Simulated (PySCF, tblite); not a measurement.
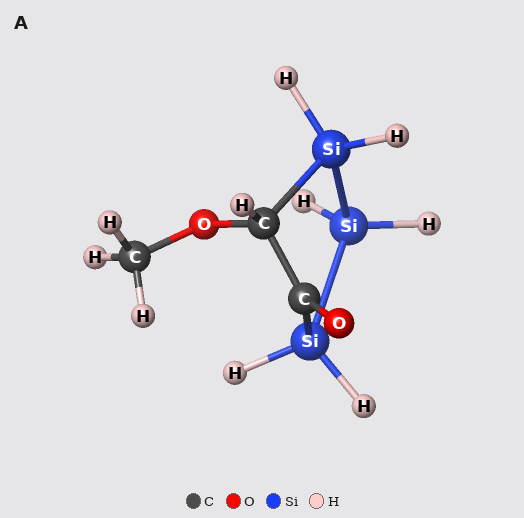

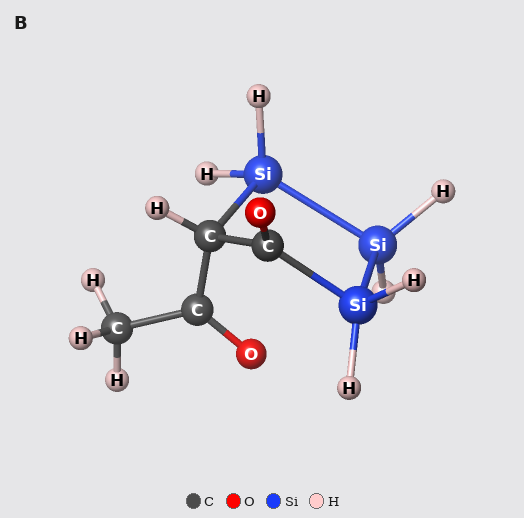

Two related species, optimised with GFN2-xTB; properties computed with PySCF 2.14.0. Both: charge 0, singlet.

> Identify both.

A is C3H10O2Si3 (CO[C@@H]1[SiH2][SiH2][SiH2]C1=O), B is C4H10O2Si3 (CC(=O)[C@@H]1[SiH2][SiH2][SiH2]C1=O).

Compare them. With PBE0/pcSseg-1: dipole moment (D), HOMO–LUMO gap (eV), HOMO energy (Kohn–Sham orbital) (eV).

| quantity | A | B |
| --- | --- | --- |
| dipole moment (D) | 2.66 | 3.50 |
| HOMO–LUMO gap (eV) | 5.08 | 5.31 |
| HOMO energy (Kohn–Sham orbital) (eV) | −6.61 | −6.83 |

Each is one conformer, and GFN2-xTB frequency runs at these geometries show minima.

The geometry is semi-empirical. Around Si such bond lengths and angles can be off by a tenth of an ångström or more and by several degrees, and values that hang on the shape move with them.

Cost: 4 timed runs behind this (inputs of 18 to 19 atoms) needed 0.89 to 64 s of wall time each, on one thread of Arm Neoverse V1. The hosts were shared, so the times are rough.
